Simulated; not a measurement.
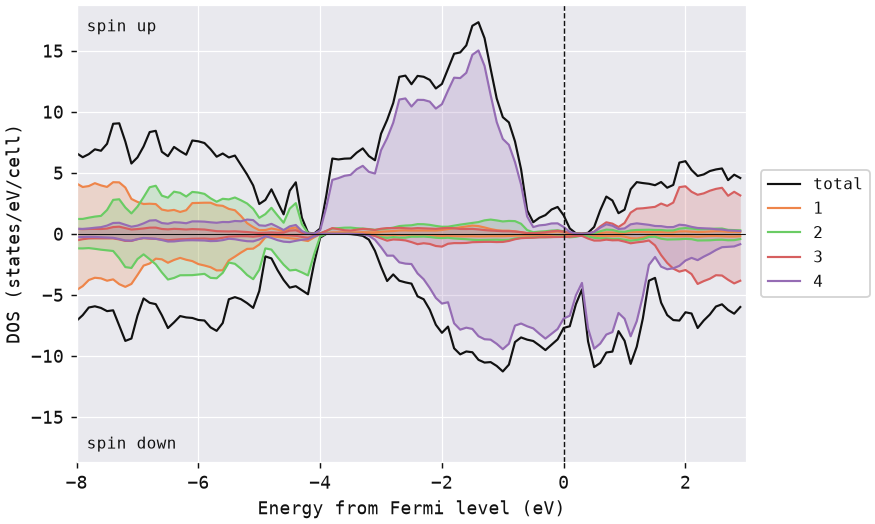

Density of states. Energies are counted from the Fermi level. The partial curves are projected on Löwdin-orthogonalised atomic shells. Spin-down states are drawn negative.

The material is Zr₃Co₇O₅F₅, space group P1, 20 atoms in the cell.

Computed with an electronic-structure code: DFT PBE, scalar-relativistic, plane waves, PAW, spin-polarised, 4×5×5 k mesh, 420 eV cutoff, Gaussian smearing of 0.1 eV.

Q: Assign each number in the legend. The candidates: Co 3d, F 2p, O 2p, Zr 4d.

A: 1 is F 2p; 2 is O 2p; 3 is Zr 4d; 4 is Co 3d.

Q: What is the density of states at the Fermi level?

A: It is a metal. The density of states at the Fermi level isn't well fixed here: it changes fast, and within 0.3 eV it runs from 4.6 to 11 per eV and cell.

The structure was built from a prototype or by substitution, so it need not be a known phase. The atoms aren't at rest in this cell (largest force 0.5 eV/Å), so the relaxed material can differ. The k mesh is coarse for this system. The cell is at 18 GPa in this functional.

Time and hardware: the PBE single point behind this (20 atoms in its input) took 11 min of wall time on 4 threads of Arm Neoverse N1, with a peak memory of 2.2 GiB. The host was shared with other jobs. The program was a development build.
